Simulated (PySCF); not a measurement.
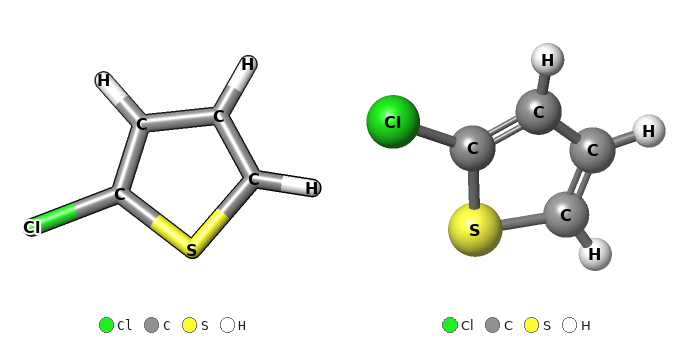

Two views of one molecule.

What does the picture show?

The molecule is C₄H₃ClS. As SMILES it reads `Clc1cccs1`. Independent rings (smallest set): 1 of 5 members, 1 of them aromatic. Among its groups: C–Cl bond. The point group is Cs. All atoms lie on one plane. Coordination: 4 C trigonal planar; 1 S bent.

More results for the same structure follow; atom numbers are the same in all pictures, views and colours differ. The computed structure is the end point of a PBE0-D3(BJ)/def2-SVP optimisation. No frequency run is at hand to confirm it as a minimum.

### Geometry

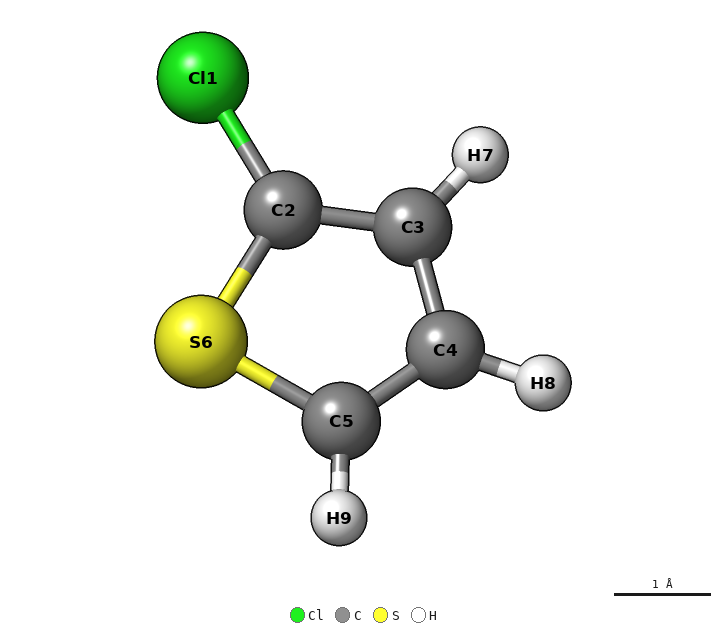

Numbered structure. No frequency run is at hand to confirm it as a minimum.

Which atoms are bonded, and how long are the bonds?

| bond | length (Å) | order |
| --- | --- | --- |
| Cl1–C2 | 1.711 | single |
| C2–C3 | 1.370 | aromatic |
| C2–S6 | 1.728 | aromatic |
| C3–C4 | 1.424 | aromatic |
| C3–H7 | 1.090 | single |
| C4–C5 | 1.369 | aromatic |
| C4–H8 | 1.091 | single |
| C5–S6 | 1.720 | aromatic |
| C5–H9 | 1.089 | single |

### NMR shielding

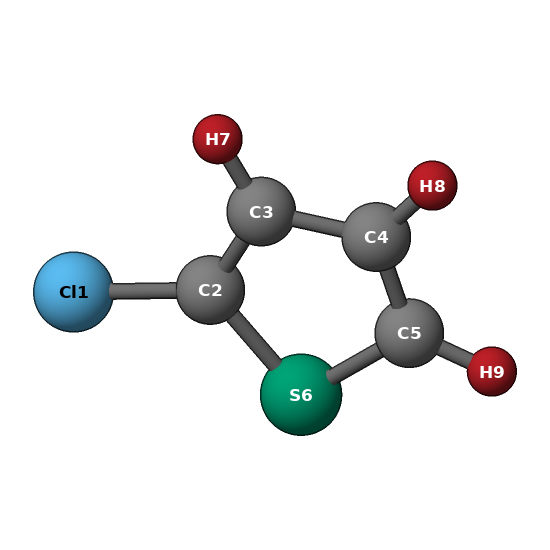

No frequency run is at hand to confirm it as a minimum. Level of theory: GIAO PBE0/6-311+G(2d,p) NMR shielding, non-relativistic, gas phase (PySCF 2.14.0). Principal shieldings σ11 ≤ σ22 ≤ σ33, span Ω = σ33 − σ11, skew κ = 3(σiso − σ22)/Ω.

Give the shielding tensors of the S atoms.

```
atom   σ11    σ22    σ33   σiso      Ω      κ
  S6  84.7  272.9  364.1  240.6  279.4  −0.35
```

Shieldings and span in ppm.

### Ring current

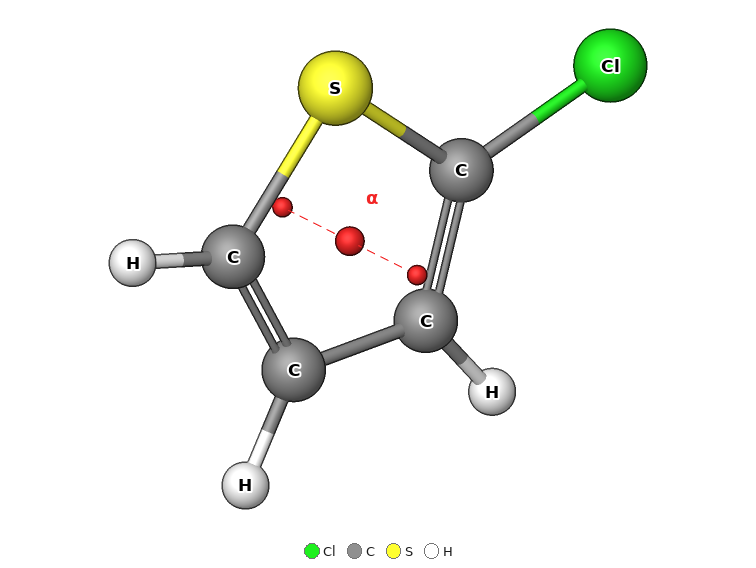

The small points mark where nucleus-independent chemical shifts (NICS) were computed: at the centre of each lettered ring and 1 Å above and below it. No frequency run is at hand to confirm it as a minimum. Properties computed with GIAO PBE0/def2-SVP NMR shielding, non-relativistic, gas phase (PySCF 2.14.0).

Give NICS(0), NICS(1) and the out-of-plane component NICS(1)zz for each ring (means of the two sides).

```
ring  members  NICS(0)  NICS(1)  NICS(1)zz
   α      C4S    −13.6    −11.1      −25.1
```

Values in ppm.

> What do the values say about the ring currents?

Ring α: diatropic, as in an aromatic ring. NICS is one index among several.

### Dipole moment

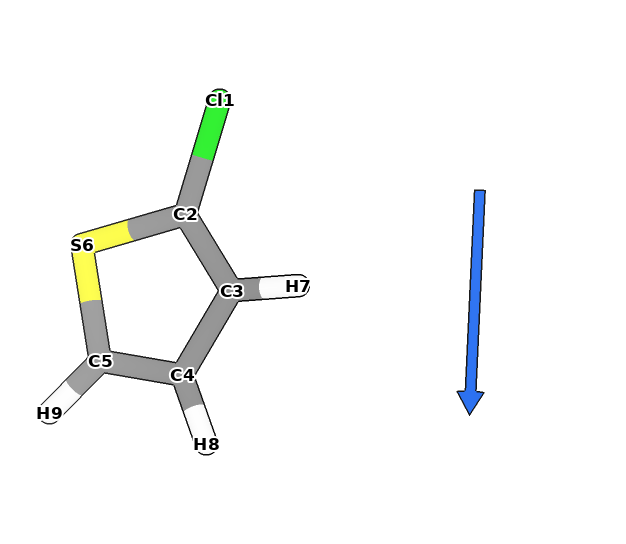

The arrow beside the molecule shows the direction of the dipole moment, from the negative to the positive end (its length means nothing). No frequency run is at hand to confirm it as a minimum. Properties computed with PBE0/def2-TZVP, gas phase (PySCF 2.14.0).

> How large is the dipole moment?

1.55 D; it points from the side of Cl1 to the side of H8 (the outermost atoms at the two ends).

Wall-clock times with 9 atoms in the input: PBE0/def2-SVP NMR shielding, 7 s; PBE0/6-311+G(2d,p) NMR shielding, 18 s; PBE0/def2-TZVP NMR shielding, 21 s; PBE0-D3(BJ)/def2-SVP geometry optimisation, 32 s. They ran on one thread of Arm Neoverse V1. The times give a sense of scale, and aren't a controlled comparison. The hosts were shared with other jobs.
